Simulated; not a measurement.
# Calculations on CH$_{6}$SeSi and related structures

## 1. Relaxation

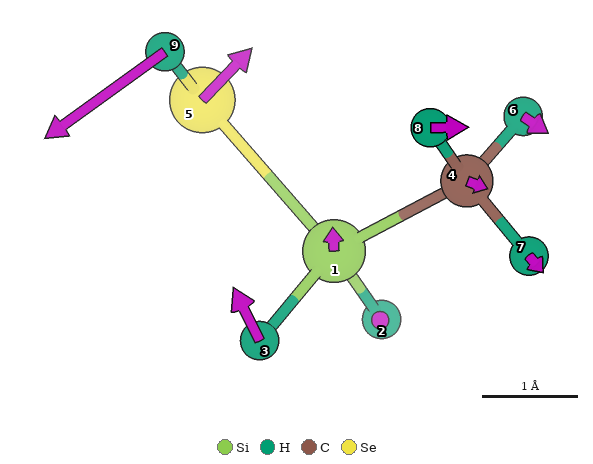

A relaxation of CH₆SeSi. The starting structure is drawn; purple arrows show the displacements, magnified 50 times. The two geometries are superimposed by the best rigid fit.

Style: ball-and-stick. Shown at a tilt.

It is one of the separated products of a reaction.

Computed with RKS PBE0-D4/def2-TZVP. Set-up: force threshold 0.005 eV/Å; at most 200 steps.

**Which element moves most?**

Hydrogen: up to 0.032 Å, against 0.016 Å for selenium.

**What did the optimiser do to the structure, and how much energy did it gain?**

H9 moves most after the best rigid fit: 0.032 Å. Largest moves by element: H 0.032 Å, Se 0.016 Å, Si 0.005 Å, C 0.005 Å. The energy falls by less than 0.0005 eV in 6 accepted moves (7 points after the start). Largest force component: 0.03 eV/Å at the start, 0.0019 eV/Å at the end. The line search rejected the trial step at point 5 of the run, counted from 0.

## 2. Relaxation

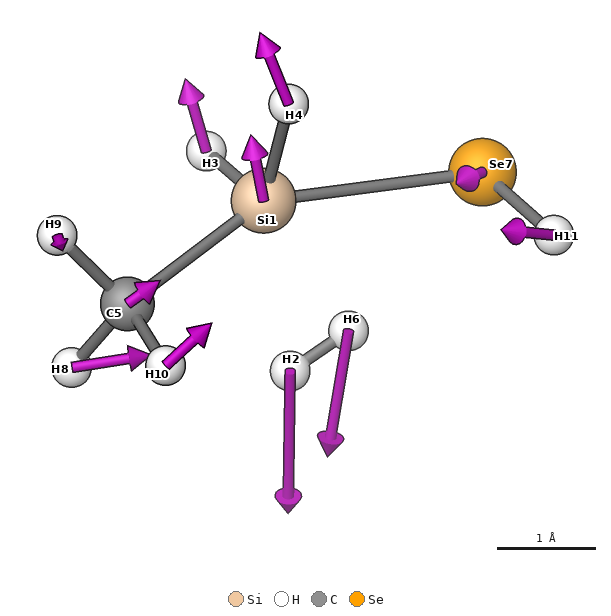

This is a relaxation of CH8SeSi (started from a transition state, displaced along its imaginary mode). The starting structure is drawn; purple arrows show the displacements, at their true length. The two geometries are superimposed by the best rigid fit.

The picture is a ball-and-stick view, seen at a tilt.

Theory: RKS PBE0-D4/def2-TZVP.

Input file:
```yaml
crystal:
  periodic: [false, false, false]
  atoms:
    - {symbol: Si, position_ang: [-0.387346, 0.200536, -0.403969]}
    - {symbol: H, position_ang: [0.344105, -1.419588, 0.372437]}
    - {symbol: H, position_ang: [-1.741140, -0.399832, -0.394723]}
    - {symbol: H, position_ang: [-0.245765, 1.468906, -1.103502]}
    - {symbol: C, position_ang: [-0.054879, 0.740085, 1.418274]}
    - {symbol: H, position_ang: [0.327513, -1.529159, -0.364136]}
    - {symbol: Se, position_ang: [0.133875, -1.073896, -2.427300]}
    - {symbol: H, position_ang: [-0.366194, 0.029772, 2.192793]}
    - {symbol: H, position_ang: [-0.615271, 1.670450, 1.593180]}
    - {symbol: H, position_ang: [1.014112, 0.978980, 1.591161]}
    - {symbol: H, position_ang: [1.590992, -0.666455, -2.474214]}
basis:
  gaussian: {orbitals: def2-TZVP}
hamiltonian: {xc: pbe0, dispersion: d4}
relax: {f_tol: 0.005, max_steps: 200}
```

Run as
```bash
dft run in.yaml --threads 4 --pin off --events-out ev --progress --plain --max-ram 9574MiB
```

### Which element moves most?

Hydrogen: up to 1.87 Å, against 0.74 Å for silicon.

### What did the optimiser do to the structure, and how much energy did it gain?

H2 moves most after the best rigid fit: 1.87 Å. By element the largest moves are H 1.87 Å, Si 0.74 Å, Se 0.53 Å, C 0.43 Å. Among the contacts that change: Si1–H2 1.940 → 4.497 Å, Si1–H6 1.872 → 3.931 Å, H6–Se7 2.122 → 3.315 Å, Si1–Se7 2.447 → 2.286 Å. Among the angles between lasting bonds that change: C5–Si1–Se7 152.8° → 112.6°, H4–Si1–Se7 92.0° → 109.8°, H3–Si1–Se7 89.4° → 103.3°. After 15 accepted moves (17 points after the start) the energy has fallen by 1.906 eV. Largest force component: 1.8 eV/Å at the start, 0.0028 eV/Å at the end. The line search rejected the trial steps at points 11, 14 of the run, counted from 0.

## 3. Reaction

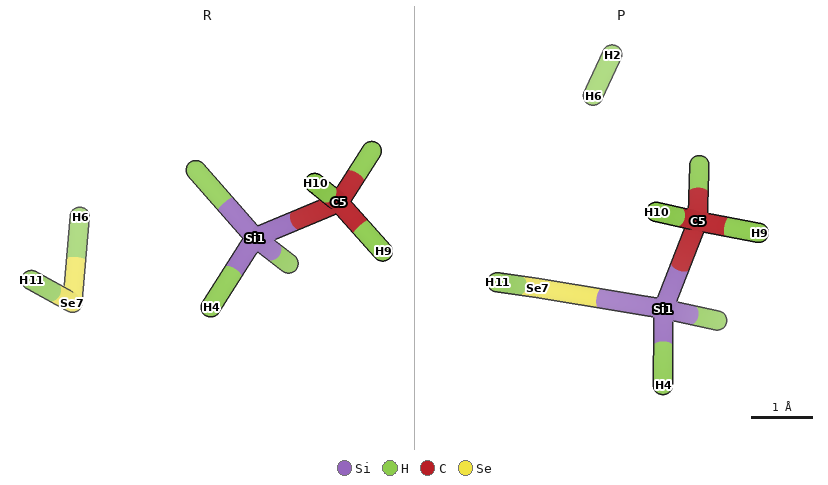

Reactant (R) and product (P) of one elementary step of CH₈SeSi. A stick model, seen at a tilt.

Stationary points at PBE0-D4/def2-TZVP, single-point energies with CCSD(T)/CBS (def2-TZVPP where no basis is named). The energies are electronic, without zero-point or thermal terms, and both ends are the minima reached downhill from the saddle, with any fragments still in contact. CCSD(T)/CBS stands for a frozen-core estimate: MP2 correlation extrapolated from def2-TZVPP and def2-QZVPP, CCSD(T) minus MP2 from the smaller set.

> What is the transition state like, and how high is the barrier?

Counted by bonded pieces, R holds CH₆Si + H₂Se and P holds CH₆SeSi + H₂. From R over the saddle to P, bonds form: Se–Si (3.92 → 2.72 → 2.29 Å), H–H (3.20 → 0.96 → 0.75 Å). Bonds break: H–Si (1.49 → 1.72 → 4.50 Å), H–Se (1.47 → 1.85 → 3.31 Å). The saddle has one imaginary mode, 1061i cm⁻¹. With CCSD(T)/CBS the barrier is 201.4 kJ/mol from R and 245.6 kJ/mol from P, and P lies 44.2 kJ/mol below R.

The saddle point in the same view, with dashed sticks for the bonds that form or break:

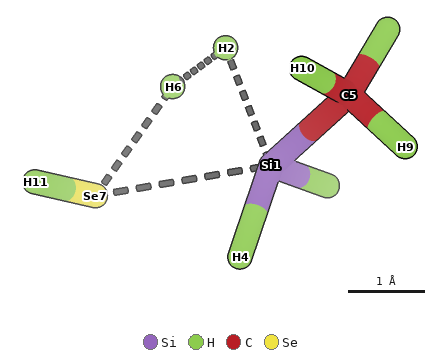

## 4. Reaction

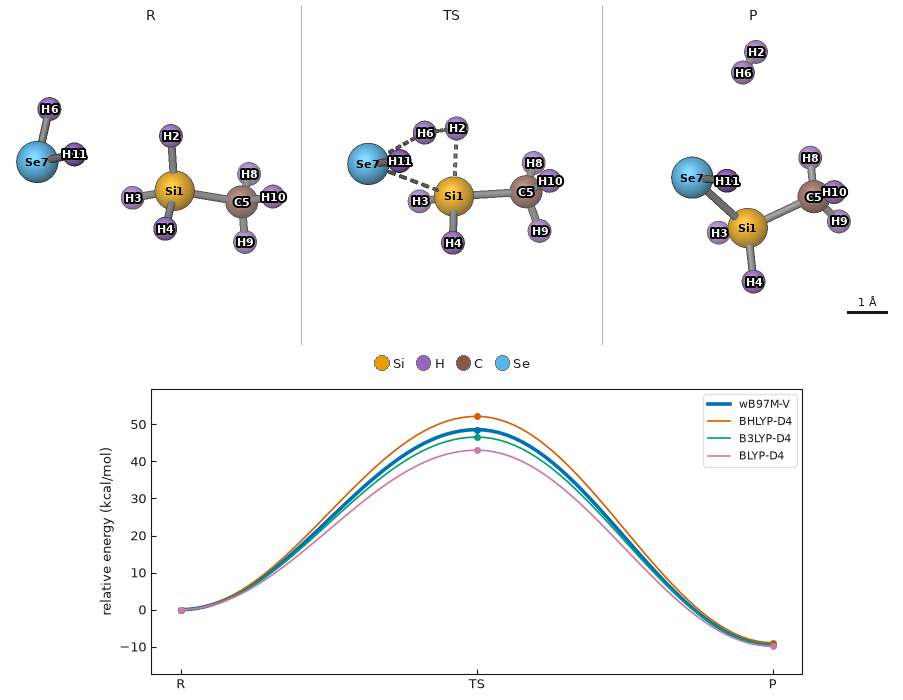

A reaction step of CH₈SeSi, with its energy diagram. Style: ball-and-stick. Shown at a tilt. Dashed sticks mark bonds that form or break.

Stationary points at PBE0-D4/def2-TZVP, single-point energies with wB97M-V, BHLYP-D4, B3LYP-D4, BLYP-D4 (def2-TZVPP where no basis is named). The energies are electronic, without zero-point or thermal terms, and both ends are the minima reached downhill from the saddle, with any fragments still in contact.

### What happens, and what does it cost?

Counted by bonded pieces, R holds CH₆Si + H₂Se and P holds CH₆SeSi + H₂. From R over the saddle to P, bonds form: Si1–Se7 (3.92 → 2.72 → 2.29 Å), H2–H6 (3.20 → 0.96 → 0.75 Å). Bonds break: Si1–H2 (1.49 → 1.72 → 4.50 Å), H6–Se7 (1.47 → 1.85 → 3.31 Å). The saddle has one imaginary mode, 1061i cm⁻¹. With wB97M-V the barrier is 48.6 kcal/mol from R and 58.1 kcal/mol from P, and P lies 9.5 kcal/mol below R.

```
   level  barrier from R (kcal/mol)  barrier from P (kcal/mol)  P less R (kcal/mol)
 wB97M-V                       48.6                       58.1                 −9.5
BHLYP-D4                       52.1                       61.1                 −8.9
B3LYP-D4                       46.6                       56.0                 −9.4
 BLYP-D4                       43.0                       52.9                 −9.9
```

Limits of the set-up: the start holds two separate molecules, 3.2 Å apart at their closest, whose relative position is a soft coordinate.

Wall times, where recorded: BLYP-D4/def2-TZVPP (3 runs, 11 atoms), 1.6 to 2 s each; B3LYP-D4/def2-TZVPP (3 runs, 11 atoms), 2.1 to 2.5 s each; BHLYP-D4/def2-TZVPP (3 runs, 11 atoms), 2.2 to 2.5 s each; wB97M-V/def2-TZVPP (3 runs, 11 atoms), 7 to 10 s each; PBE0-D4/def2-TZVP relaxation (9 atoms), 19 s; PBE0-D4/def2-TZVP (11 atoms), 46 s; PBE0-D4/def2-TZVP vibrational analysis (3 runs, 11 atoms), 1.8 to 2 min each. They ran on 4 threads of Arm Neoverse V1. The times give a sense of scale, and aren't a controlled comparison. The hosts were shared with other jobs. The program was a development build.
